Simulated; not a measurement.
# A CaSnO3/PbZrO3 heterostructure: alignment and tunnelling, part 3 of 6

Aim: the band alignment of CaSnO3/PbZrO3 and what a thin layer of the second crystal passes. The lead is CaSnO3 perovskite(001) and the layer set into it PbZrO3 perovskite(001), on a common net of side 4.06 Å (+0.0 % and -3.1 % against typed lattice constants near PBE's). Layer spacings come from each crystal relaxed along the normal on that net, and the joins take the mean spacing. The first steps treat the bulk crystals alone. PBEsol has lattice constants of its own, so the true strain differs.

PBEsol DFT, plane waves, PAW files (the session's first sound run).

So far. Step 3 (The bulk crystal and its band edges, strain 0, crystal …): The searched edges give 1.51 eV, as on the mesh. Step 5 (Band edges, strain -0.031, crystal PbZrO3 …): The searched edges give 2.25 eV, as on the mesh.

The structure was built from a prototype and need not be the compound's stable phase.

### Step 6. Transmission through the layer, stack CaSnO3 10 / PbZrO3 2, barrier thickness 4.14 Å

This step: PBEsol DFT, plane waves, PAW files; ballistic transmission by layer matching, the first crystal as both leads.

System of this step: CaSnO3 (10) / PbZrO3 (2). The cell holds 30 atoms: 18 O, 5 Ca, 5 Sn, 1 Pb and 1 Zr. Cell: a = 4.060 Å, b = 4.060 Å, c = 24.187 Å, α = 90.0°, β = 90.0°, γ = 90.0°. Regions: 0: CaSnO3, 25 atoms (15 O, 5 Ca and 5 Sn); 1: PbZrO3, 5 atoms (3 O, 1 Pb and 1 Zr). The structure's axis is c.

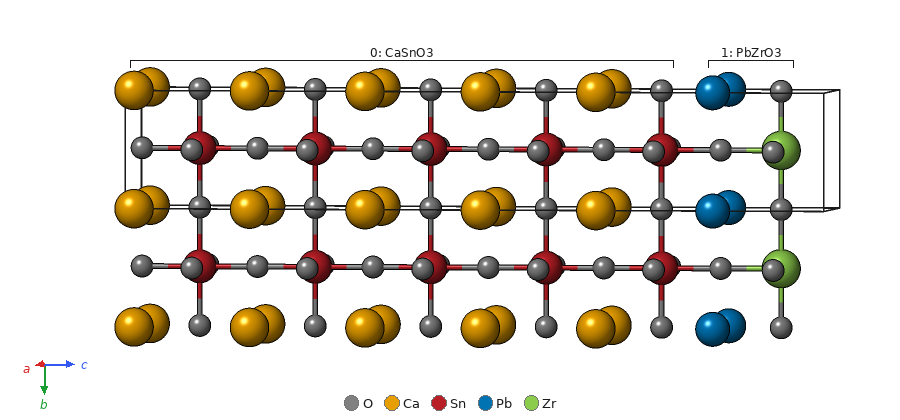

The cell of this step (oxygen grey, calcium orange, tin red, lead blue, zirconium green). 1×2×1 cells are drawn. Some periodic images of atoms are drawn too.

The layer is set into the first crystal, whose middle serves as both leads. T(E) is solved over a window about the lead's gap, at the wavevectors (0, 0) and (0.5, 0.5).

File input.yaml:

```yaml
crystal:
  lattice:
    - [4.06, 0.0, 0.0]
    - [0.0, 4.06, 0.0]
    - [0.0, 0.0, 24.186518501]
  atoms:
    - { symbol: O, position: [0.5, 0.5, 0.0] }
    - { symbol: Ca, position: [0.0, 0.0, 0.0] }
    - { symbol: O, position: [0.5, 0.0, 0.0826748466] }
    - { symbol: O, position: [0.0, 0.5, 0.0826748466] }
    - { symbol: Sn, position: [0.5, 0.5, 0.0826748466] }
    - { symbol: O, position: [0.5, 0.5, 0.1653496932] }
    - { symbol: Ca, position: [0.0, 0.0, 0.1653496932] }
    - { symbol: O, position: [0.5, 0.0, 0.2480245398] }
    - { symbol: O, position: [0.0, 0.5, 0.2480245398] }
    - { symbol: Sn, position: [0.5, 0.5, 0.2480245398] }
    - { symbol: O, position: [0.5, 0.5, 0.3306993864] }
    - { symbol: Ca, position: [0.0, 0.0, 0.3306993864] }
    - { symbol: O, position: [0.5, 0.0, 0.413374233] }
    - { symbol: O, position: [0.0, 0.5, 0.413374233] }
    - { symbol: Sn, position: [0.5, 0.5, 0.413374233] }
    - { symbol: O, position: [0.5, 0.5, 0.4960490797] }
    - { symbol: Ca, position: [0.0, 0.0, 0.4960490797] }
    - { symbol: O, position: [0.5, 0.0, 0.5787239263] }
    - { symbol: O, position: [0.0, 0.5, 0.5787239263] }
    - { symbol: Sn, position: [0.5, 0.5, 0.5787239263] }
    - { symbol: O, position: [0.5, 0.5, 0.6613987729] }
    - { symbol: Ca, position: [0.0, 0.0, 0.6613987729] }
    - { symbol: O, position: [0.5, 0.0, 0.7440736195] }
    - { symbol: O, position: [0.0, 0.5, 0.7440736195] }
    - { symbol: Sn, position: [0.5, 0.5, 0.7440736195] }
    - { symbol: O, position: [0.5, 0.5, 0.8287239263] }
    - { symbol: Pb, position: [0.0, 0.0, 0.8287239263] }
    - { symbol: O, position: [0.5, 0.0, 0.9153496932] }
    - { symbol: O, position: [0.0, 0.5, 0.9153496932] }
    - { symbol: Zr, position: [0.5, 0.5, 0.9153496932] }
kpoints:
  mp_grid: { grid: [6, 6, 1] }
scf:
  occupations: { method: fixed }
  max_iter: 120
hamiltonian:
  xc: pbesol
output:
  eigenvalues: true
  transmission:
    leads: [[10, 15]]
    kpoints: [[0.0, 0.0], [0.5, 0.5]]
    e_range: [-1.5, 3.5]
    de: 0.06
  write_potential: true
  write_density: true
  volumetric_format: npy
```

Run with:

```console
$ dft run input.yaml --threads 8 --pin off --max-ram 20480MiB --backend cpu --events-out ev --progress --plain --runs-dir out
```

Numbers of over 12 decimals in the logs are rounded to 6 here.

Output:

```text
[...]
Crystal: 30 atoms, lattice volume = 398.681 Å³
Basis set: ecut = 420 eV, 7825 PW (Γ)
Bands: 157, of which v1, the nominal top of the filled ones, is band 127 counted from 1 (126 counted from 0)
Symmetry: 8 space group operations
[...]
k-points: 10 of 36
[...]
SCF iter   1: F=—  HF=-64716.541447 eV  |F-HF|=—  |Δ(HF+E_count)|=         —  Δρ=1.63e-2  dr2=9.08e-1  ethr=1.77e-3  ⟨swp⟩=5.6  Hψ=5728  notcnv=0  defer=266
[...]
SCF iter   9: F=-64716.311895 eV  HF=-64716.311895 eV  |F-HF|=5.75e-8  |Δ(HF+E_count)|=   9.60e-9  Δρ=4.89e-6  dr2=8.39e-8  ethr=3.94e-11  ⟨swp⟩=16.9  Hψ=10035  notcnv=0
SCF 1 converged in 9 iterations: F = -64716.311895 eV  dr2 = 8.39e-8
[...]
transmission: 19 of 76 steps passed
transmission: 32 of 76 steps passed
[...]
transmission: 76 of 76 steps passed
SCF converged after 9 iterations
Free energy (F): -64716.311895 eV
[...]
Internal energy: -64716.311895 eV  (E = F + TS)
E sigma→0 (E₀):  -64716.311895 eV
Fermi energy:    8.925850 eV
[...]
--- Band table (eV; the first three rows and the last of 10) ---
  k-point 0: bands = [... 123 lower, 7.8487, 7.9464, 8.5935, 8.5935, 10.6384, 11.4511, 12.1572, 12.4902, ... 26 higher]
  k-point 1: bands = [... 123 lower, 8.0232, 8.0437, 8.2285, 8.5148, 11.4994, 12.0524, 12.6169, 12.8287, ... 26 higher]
  k-point 2: bands = [... 123 lower, 8.4467, 8.4495, 8.4725, 8.5663, 12.7705, 13.2747, 13.3385, 13.5660, ... 26 higher]
  k-point 9: bands = [... 123 lower, 8.8476, 8.8529, 8.8529, 8.9259, 13.7430, 13.7430, 13.8175, 13.8387, ... 26 higher]
--- Transmission ---
  basis      : 145 plane waves across, 38 finite elements along
  points     : 2, as listed
  energies   : 84 from -1.500000 to 3.480000 eV about the Fermi level, 0.060000 eV apart; the leads are filled to 0.856256 eV, and channels, transmission and decay are at 0.840000 eV
  crystal 0  : O3Ca1Sn1, at the sites [10, 15], period 3.9992 Å, over 20.00 Å; its Hamiltonian steps by up to 6.4 meV
    offset         : up to 0.0000 Å between an atom of the period and one for which it stands
    channels       : 0.000000e0 a spin
    conductance    : none, the energies end too early or step too widely for 300 K: set another output.transmission.e_range or a lower de, or, where they end at an eighth of basis.ecutwfc, a higher one
    slowest decay  : 0.1670 /Å at (0.0000, 0.0000)
  junction   : crystal 0 to crystal 0, 11.70 to 31.88 Å
    transmission   : 0.000000e0 a spin
[...]
```

It took 11 s on 8 threads of INTEL XEON PLATINUM 8581C at 2.10GHz (Emerald Rapids), shared host; peak memory 2.5 GiB; 78 s of CPU time.

This step gave:

- free energy: -64716.3119 eV
- Fermi energy: 8.926 eV
- gap on the k-mesh: 1.713 eV
- potential step in the lower lead: 6.4 meV
- slowest decay in the lead, at its filling level: 0.167 Å⁻¹

One spin. The transmission, mean over the listed wavevectors by energy, zero at the highest filled level on the SCF mesh:

```tsv
energy (eV)	transmission, mean over the listed wavevectors
-1.500	1.68
-1.200	2.68
-1.020	1.29
-0.480	0.876
0.000	0
0.480	0
1.020	0
1.500	0.00314
1.980	0.0337
2.520	0.0511
3.000	0.0381
```

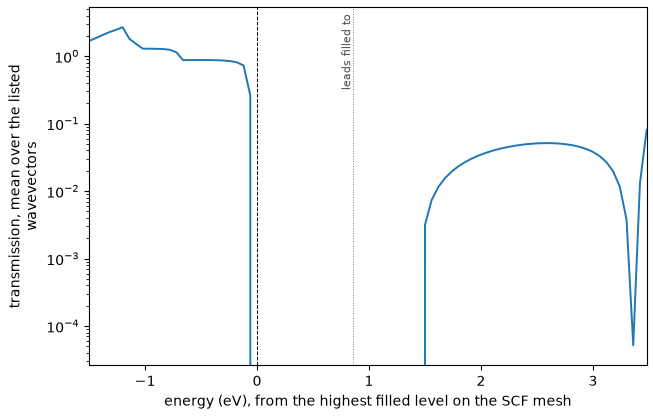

Transmission, mean over the listed wavevectors, plotted against energy.

Lower lead, k parallel (0, 0); values up to 1.5 1/Å, a degenerate pair printed once or twice; energies at which all values exceed this have no row. Im kz of the slowest decaying states against energy, zero at the highest filled level on the SCF mesh:

```tsv
energy (eV)	decay 1 (Å⁻¹)	decay 2 (Å⁻¹)	decay 3 (Å⁻¹)	decay 4 (Å⁻¹)
-1.500	0.439	0.641	1.00	-
-1.020	0.0624	0.161	0.220	0.300
-0.480	0.182	0.370	0.514	0.609
0.000	0.205	0.441	0.595	0.596
0.480	0.194	0.478	0.579	0.641
1.020	0.145	0.497	0.559	0.666
1.500	0.499	0.537	0.673	0.734
1.980	0.489	0.511	0.670	0.679
2.520	0.465	0.474	0.608	0.655
3.000	0.429	0.432	0.535	0.632
```

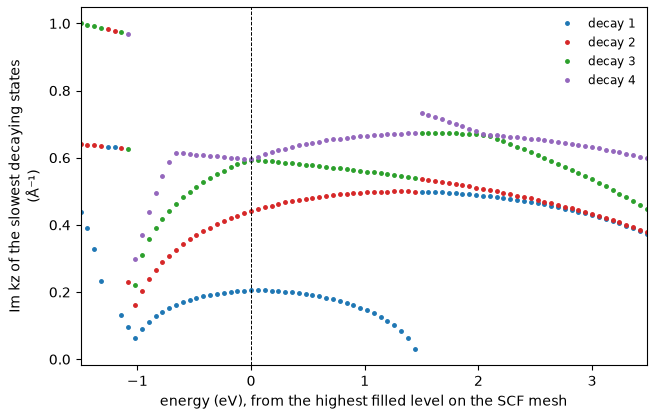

Im kz of the slowest decaying states against energy.

Lower lead, k parallel (0, 0). Re kz of states that move upwards against energy, zero at the highest filled level on the SCF mesh:

```tsv
energy (eV)	channel 1 (Å⁻¹)	channel 2 (Å⁻¹)	channel 3 (Å⁻¹)	channel 4 (Å⁻¹)	channel 5 (Å⁻¹)	channel 6 (Å⁻¹)
-1.500	-0.627	-0.627	-0.407	-0.212	-	-
-1.020	-	-	-	-	-	-
-0.480	-	-	-	-	-	-
0.000	-	-	-	-	-	-
0.480	-	-	-	-	-	-
1.020	-	-	-	-	-	-
1.500	0.0494	-	-	-	-	-
1.980	0.181	-	-	-	-	-
2.520	0.272	-	-	-	-	-
3.000	0.343	-	-	-	-	-
```

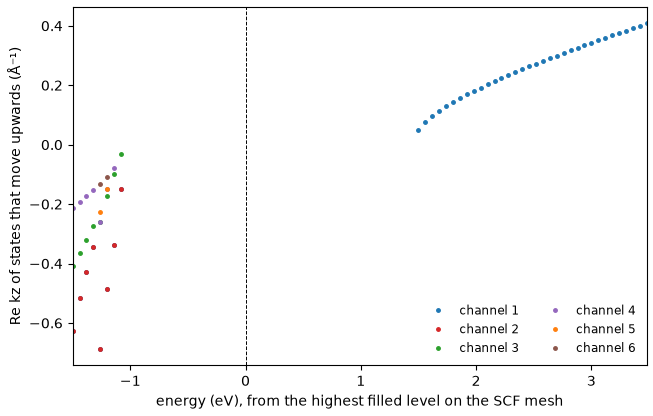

Re kz of states that move upwards against energy.

Lower lead, k parallel (0.5, 0.5); values up to 1.5 1/Å, a degenerate pair printed once or twice; energies at which all values exceed this have no row. The Im kz of the slowest decaying states by energy, zero at the highest filled level on the SCF mesh:

```tsv
energy (eV)	decay 1 (Å⁻¹)	decay 2 (Å⁻¹)	decay 3 (Å⁻¹)	decay 4 (Å⁻¹)
-1.500	0.601	1.15	1.23	1.31
-1.020	0.643	1.01	1.05	1.22
-0.480	0.128	0.675	0.738	0.987
0.000	0.0969	0.225	0.408	0.693
0.480	0.285	0.287	0.704	0.788
1.020	0.333	0.374	0.710	0.905
1.500	0.364	0.416	0.709	0.951
1.980	0.386	0.436	0.703	0.972
2.520	0.400	0.439	0.692	0.976
3.000	0.401	0.425	0.676	0.967
```

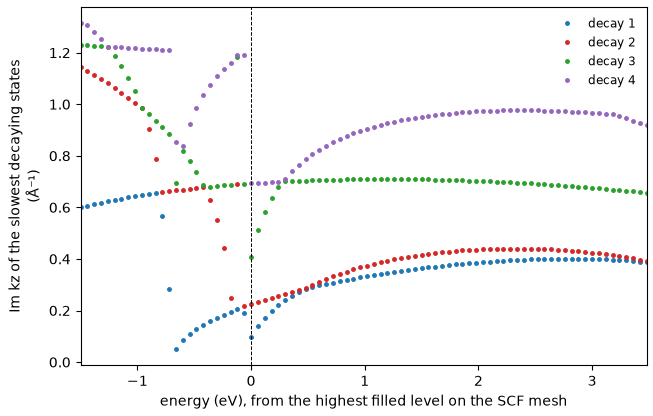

Im kz of the slowest decaying states against energy.

At the listed wavevectors the lead's channels close after -0.06 eV and open again at +1.50 eV (grid energies). At +1.70 eV, 0.2 eV over the upper of these grid energies, the mean transmission is 0.017, and at -0.26 eV it is 0.85. In the worse lead the potential repeats within 6.4 meV, which the program lets pass.

### Step 7. Transmission through the layer, stack CaSnO3 10 / PbZrO3 4, barrier thickness 8.33 Å

System of this step: CaSnO3 (10) / PbZrO3 (4). The cell holds 35 atoms: 21 O, 5 Ca, 5 Sn, 2 Pb and 2 Zr. Cell: a = 4.060 Å, b = 4.060 Å, c = 28.377 Å, α = 90.0°, β = 90.0°, γ = 90.0°. Regions: 0: CaSnO3, 25 atoms (15 O, 5 Ca and 5 Sn); 1: PbZrO3, 10 atoms (6 O, 2 Pb and 2 Zr). The structure's axis is c.

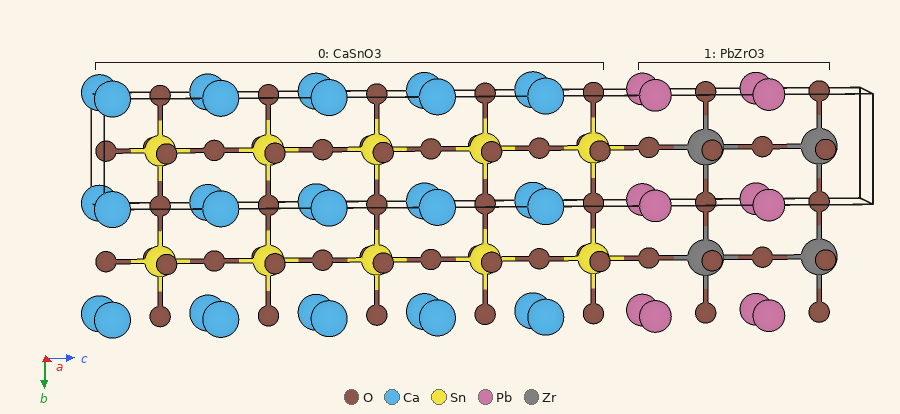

The cell of this step (oxygen brown, calcium blue, tin yellow, lead pink, zirconium grey). 1×2×1 cells are drawn. Some periodic images of atoms are drawn too.

A thicker layer on the same net, with the same lead.

File input.yaml:

```yaml
crystal:
  lattice:
    - [4.06, 0.0, 0.0]
    - [0.0, 4.06, 0.0]
    - [0.0, 0.0, 28.376869931]
  atoms:
    - { symbol: O, position: [0.5, 0.5, 0.0] }
    - { symbol: Ca, position: [0.0, 0.0, 0.0] }
    - { symbol: O, position: [0.5, 0.0, 0.0704664296] }
    - { symbol: O, position: [0.0, 0.5, 0.0704664296] }
    - { symbol: Sn, position: [0.5, 0.5, 0.0704664296] }
    - { symbol: O, position: [0.5, 0.5, 0.1409328592] }
    - { symbol: Ca, position: [0.0, 0.0, 0.1409328592] }
    - { symbol: O, position: [0.5, 0.0, 0.2113992888] }
    - { symbol: O, position: [0.0, 0.5, 0.2113992888] }
    - { symbol: Sn, position: [0.5, 0.5, 0.2113992888] }
    - { symbol: O, position: [0.5, 0.5, 0.2818657184] }
    - { symbol: Ca, position: [0.0, 0.0, 0.2818657184] }
    - { symbol: O, position: [0.5, 0.0, 0.352332148] }
    - { symbol: O, position: [0.0, 0.5, 0.352332148] }
    - { symbol: Sn, position: [0.5, 0.5, 0.352332148] }
    - { symbol: O, position: [0.5, 0.5, 0.4227985776] }
    - { symbol: Ca, position: [0.0, 0.0, 0.4227985776] }
    - { symbol: O, position: [0.5, 0.0, 0.4932650072] }
    - { symbol: O, position: [0.0, 0.5, 0.4932650072] }
    - { symbol: Sn, position: [0.5, 0.5, 0.4932650072] }
    - { symbol: O, position: [0.5, 0.5, 0.5637314368] }
    - { symbol: Ca, position: [0.0, 0.0, 0.5637314368] }
    - { symbol: O, position: [0.5, 0.0, 0.6341978663] }
    - { symbol: O, position: [0.0, 0.5, 0.6341978663] }
    - { symbol: Sn, position: [0.5, 0.5, 0.6341978663] }
    - { symbol: O, position: [0.5, 0.5, 0.7063480442] }
    - { symbol: Pb, position: [0.0, 0.0, 0.7063480442] }
    - { symbol: O, position: [0.5, 0.0, 0.7801819702] }
    - { symbol: O, position: [0.0, 0.5, 0.7801819702] }
    - { symbol: Zr, position: [0.5, 0.5, 0.7801819702] }
    - { symbol: O, position: [0.5, 0.5, 0.8540158962] }
    - { symbol: Pb, position: [0.0, 0.0, 0.8540158962] }
    - { symbol: O, position: [0.5, 0.0, 0.9278498222] }
    - { symbol: O, position: [0.0, 0.5, 0.9278498222] }
    - { symbol: Zr, position: [0.5, 0.5, 0.9278498222] }
kpoints:
  mp_grid: { grid: [6, 6, 1] }
scf:
  occupations: { method: fixed }
  max_iter: 120
hamiltonian:
  xc: pbesol
output:
  eigenvalues: true
  transmission:
    leads: [[10, 15]]
    kpoints: [[0.0, 0.0], [0.5, 0.5]]
    e_range: [-1.5, 3.5]
    de: 0.06
  write_potential: true
  write_density: true
  volumetric_format: npy
  elf: true
```

Output:

```text
[...]
Crystal: 35 atoms, lattice volume = 467.753 Å³
Basis set: ecut = 420 eV, 9207 PW (Γ)
Bands: 184, of which v1, the nominal top of the filled ones, is band 149 counted from 1 (148 counted from 0)
Symmetry: 8 space group operations
[...]
k-points: 10 of 36
[...]
SCF iter   1: F=—  HF=-82287.338694 eV  |F-HF|=—  |Δ(HF+E_count)|=         —  Δρ=1.66e-2  dr2=1.12e0  ethr=1.77e-3  ⟨swp⟩=5.2  Hψ=6671  notcnv=0  defer=312
[...]
SCF iter  10: F=-82287.060510 eV  HF=-82287.060510 eV  |F-HF|=1.47e-9  |Δ(HF+E_count)|=   1.84e-8  Δρ=1.48e-6  dr2=8.21e-9  ethr=3.36e-11  ⟨swp⟩=16.8  Hψ=11451  notcnv=0
SCF 1 converged in 10 iterations: F = -82287.060510 eV  dr2 = 8.21e-9
[...]
transmission: 17 of 90 steps passed
transmission: 28 of 90 steps passed
[...]
transmission: 90 of 90 steps passed
SCF converged after 10 iterations
Free energy (F): -82287.060510 eV
[...]
Internal energy: -82287.060510 eV  (E = F + TS)
E sigma→0 (E₀):  -82287.060510 eV
Fermi energy:    9.107501 eV
[...]
--- Band table (eV; the first three rows and the last of 10) ---
  k-point 0: bands = [... 145 lower, 8.7204, 8.7204, 8.7488, 8.7488, 10.8329, 11.5848, 12.1068, 12.5251, ... 31 higher]
  k-point 1: bands = [... 145 lower, 8.2834, 8.5089, 8.6209, 8.6848, 11.6866, 12.1938, 12.5444, 12.9254, ... 31 higher]
  k-point 2: bands = [... 145 lower, 8.5788, 8.6419, 8.7165, 8.7282, 12.6578, 13.1543, 13.3084, 13.3426, ... 31 higher]
  k-point 9: bands = [... 145 lower, 9.0005, 9.0176, 9.0564, 9.1075, 13.7656, 13.8267, 13.8267, 13.9504, ... 31 higher]
--- Transmission ---
  basis      : 145 plane waves across, 45 finite elements along
  points     : 2, as listed
[...]
crystal 0  : O3Sn1Ca1, at the sites [10, 15], period 3.9992 Å, over 20.00 Å; its Hamiltonian steps by up to 14.3 meV
[...]
channels       : 0.000000e0 a spin
[...]
slowest decay  : 0.1659 /Å at (0.0000, 0.0000)
  junction   : crystal 0 to crystal 0, 12.30 to 36.68 Å
    transmission   : 0.000000e0 a spin
[...]
```

Wall time 15 s (8 threads); peak memory 3.4 GiB; 1.8 min of CPU time.

This step gave:

| Item | Value |
| --- | --- |
| free energy | -82287.0605 eV |
| Fermi energy | 9.108 eV |
| gap on the k-mesh | 1.725 eV |
| potential step in the lower lead | 14.3 meV |

One spin. Transmission, mean over the listed wavevectors against energy, zero at the highest filled level on the SCF mesh:

```tsv
energy (eV)	transmission, mean over the listed wavevectors
-1.5000	2.02
-1.2600	2.16
-1.0200	1.32
-0.7800	1.22
-0.4800	0.932
-0.2400	0.687
0.0000	0
0.2400	0
0.4800	0
0.7200	0
1.0200	0
1.2600	0
1.5000	7.2e-4
1.7400	0.00365
1.9800	0.00642
2.2200	0.00947
2.5200	0.0154
2.7600	0.0289
3.0000	0.159
3.0600	0.345
3.2400	0.0215
```

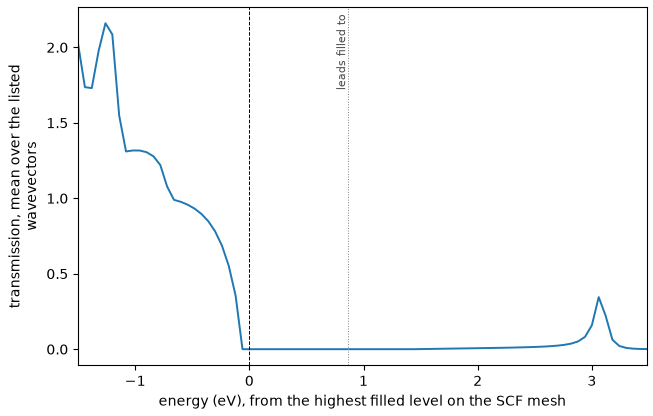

Transmission, mean over the listed wavevectors against energy.

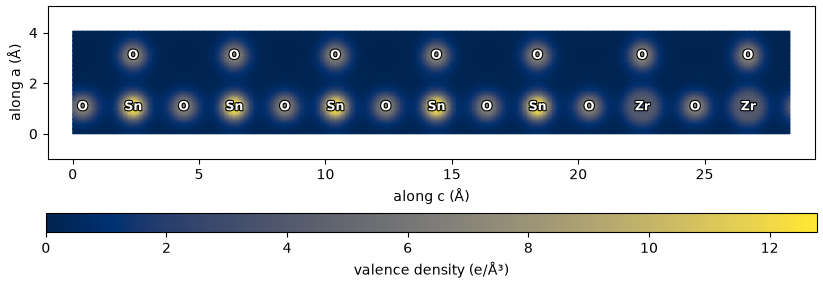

Valence density in the ca plane at fractional y = 0.500, with atoms of O and Sn and Zr within 0.2 Å of it. It is the smooth field of the valence electrons, not physical close to the nuclei. The map starts off the cell's origin, so that atoms lie inside it.

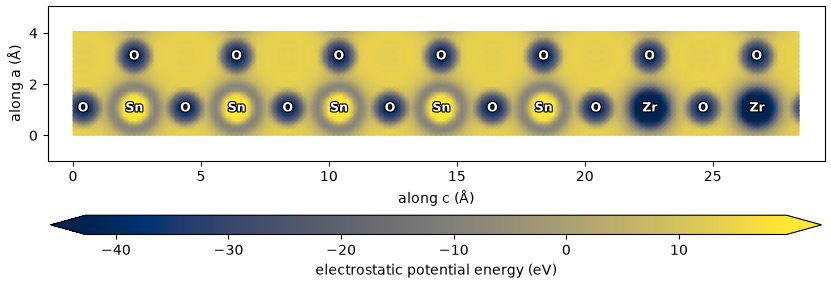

Electrostatic potential energy in the ca plane at fractional y = 0.500, with atoms of O and Sn and Zr within 0.2 Å of it. With pseudopotentials it is smooth inside the atoms' cores, unlike the true potential. The map starts off the cell's origin, so that atoms lie inside it.

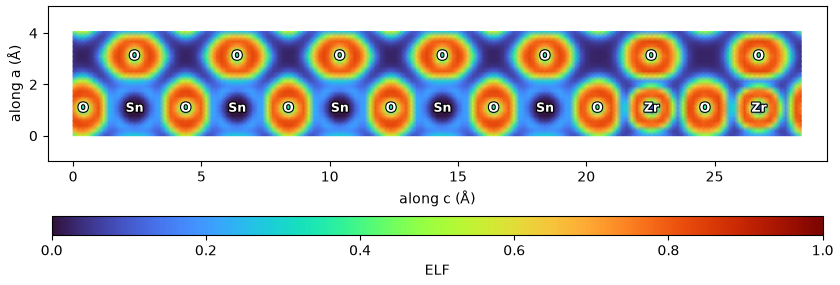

ELF in the ca plane at fractional y = 0.500, with atoms of O and Sn and Zr within 0.2 Å of it. It is the smooth field of the valence electrons, not physical close to the nuclei. The map starts off the cell's origin, so that atoms lie inside it.

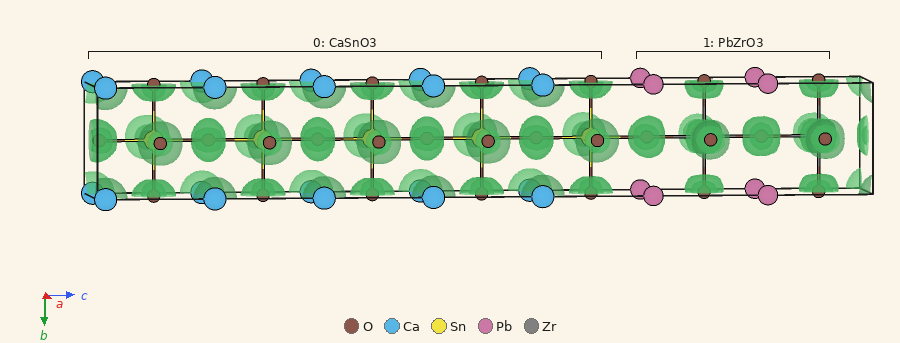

Surface of ELF = 0.79.

At the listed wavevectors the lead's channels close after -0.12 eV and open again at +1.50 eV (grid energies). At +1.70 eV, 0.2 eV over the upper of these grid energies, the mean transmission is 0.0032, and at -0.32 eV it is 0.80. In the worse lead the potential repeats within 14 meV, which the program lets pass.

[end of part 3 of 6]

[Logs are printed without paths, hosts, clocks, repeated set-up lines and the standing remarks that a program may print on its own settings, such as how far it seeks lower states.]

[Hosts, paths, dates, database ids (printed as entryN), source tags and the programs' standing remarks are cut or masked in the printed files.]
